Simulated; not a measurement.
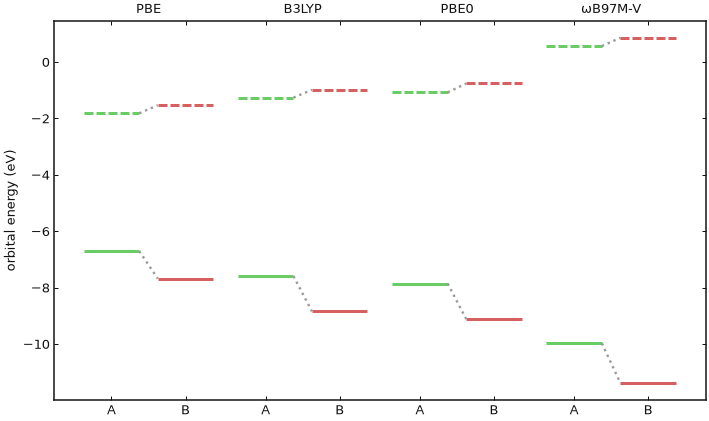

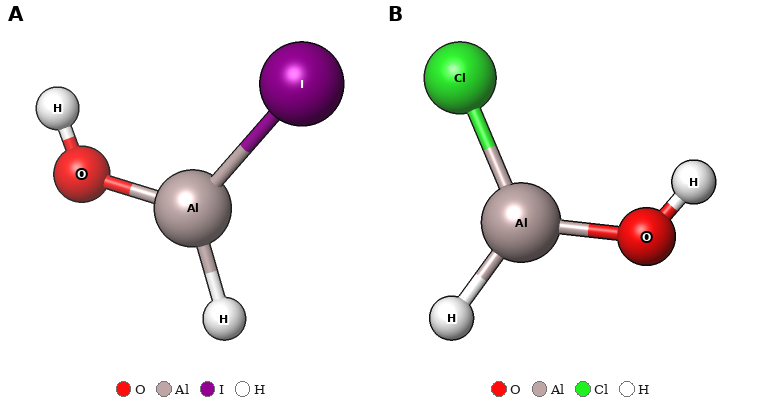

One change: A, AlH₂OI (SMILES [OH][AlH][I]), becomes B, AlH₂OCl (SMILES [OH][AlH][Cl]). I on Al is replaced by Cl. HOMO (solid) and LUMO (dashed) computed in def2-TZVPP at PBE0-D4/def2-TZVP geometries, both minima by their frequencies, gas phase. Empty levels above zero depend strongly on the basis.

> What does the change do to HOMO and LUMO?

PBE: the HOMO falls by 0.97 eV, the LUMO rises by 0.29 eV, and the separation goes from 4.89 to 6.15 eV. B3LYP: the HOMO falls by 1.25 eV, the LUMO rises by 0.28 eV, and the separation goes from 6.33 to 7.86 eV. PBE0: the HOMO falls by 1.26 eV, the LUMO rises by 0.32 eV, and the separation goes from 6.78 to 8.35 eV. ωB97M-V: the HOMO falls by 1.41 eV, the LUMO rises by 0.29 eV, and the separation goes from 10.54 to 12.24 eV.

> Do the functionals agree on the effect?

They agree on the direction for both levels; the HOMO shift lies between −1.41 and −0.97 eV and the LUMO shift between 0.28 and 0.32 eV, while the separations themselves differ by up to 6.1 eV between functionals.

Caveats: core potentials past krypton; spin-orbit coupling is left out, and with I it can shift these values.
